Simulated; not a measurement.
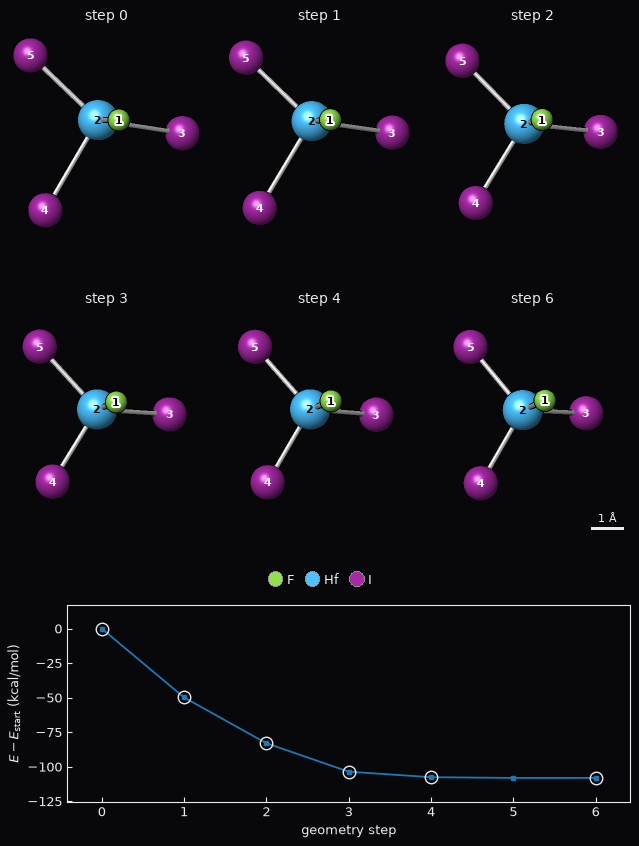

Frames of a relaxation of HfI₃F (coarse preliminary run), marked on the history of the run. A ball-and-stick model, seen at a tilt.

The start comes from a force field.

These are results of an electronic-structure code, RKS PBE-D4/def2-SVP, not measurements.

Input
```yaml
crystal:
  periodic: [false, false, false]
  atoms:
    - {symbol: F, position_ang: [-0.823400, -0.068900, 2.103100]}
    - {symbol: Hf, position_ang: [0.295600, 0.095500, 0.015400]}
    - {symbol: I, position_ang: [2.671200, -2.158100, 0.015100]}
    - {symbol: I, position_ang: [-2.506800, -0.969100, -1.557400]}
    - {symbol: I, position_ang: [0.413400, 3.026900, -0.617500]}
basis:
  gaussian: {orbitals: def2-SVP}
hamiltonian: {xc: pbe, dispersion: d4}
relax: {f_tol: 0.03, max_steps: 200}
```

Run as
```bash
dft run in.yaml --threads 4 --pin off --events-out ev --progress --plain --max-ram 11315MiB
```

**What happens along the run?**

I3 moves most after the best rigid fit: 0.78 Å. By element the largest moves are I 0.78 Å, Hf 0.37 Å, F 0.26 Å. Among the contacts that change: Hf2–I4 3.385 → 2.703 Å, Hf2–I3 3.274 → 2.702 Å, F1–Hf2 2.374 → 1.900 Å, Hf2–I5 3.001 → 2.701 Å. Among the angles between lasting bonds that change: I3–Hf2–I5 130.1° → 109.7°, F1–Hf2–I4 89.8° → 109.2°, I4–Hf2–I5 104.0° → 109.9°. After 6 geometry steps the energy has fallen by 108.1 kcal/mol. The largest force component goes from 4.2 to 0.019 eV/Å. From step 0 to 1: F1 moves most (0.19 Å), energy −49.8 kcal/mol. From step 1 to 2: I atoms move most (0.19 Å), energy −33.1 kcal/mol. From step 2 to 3: I3 moves most (0.20 Å), energy −20.6 kcal/mol. From step 3 to 4: I3 moves most (0.20 Å), energy −3.99 kcal/mol. From step 4 to 6: I3 moves most (0.11 Å), energy −0.54 kcal/mol.

| step | E − E(0), kcal/mol | largest force component, eV/Å |
| --- | --- | --- |
| 0 | 0.00 | 4.1578 |
| 1 | -49.82 | 2.9187 |
| 2 | -82.93 | 3.4006 |
| 3 | -103.53 | 0.8945 |
| 4 | -107.52 | 0.2807 |
| 5 | -108.05 | 0.0312 |
| 6 | -108.06 | 0.0189 |

Time and hardware: the run behind this (5 atoms in its input) needed 18 s of wall time on 4 threads of Arm Neoverse V1. The host was shared, so the time is rough. The program was a development build.
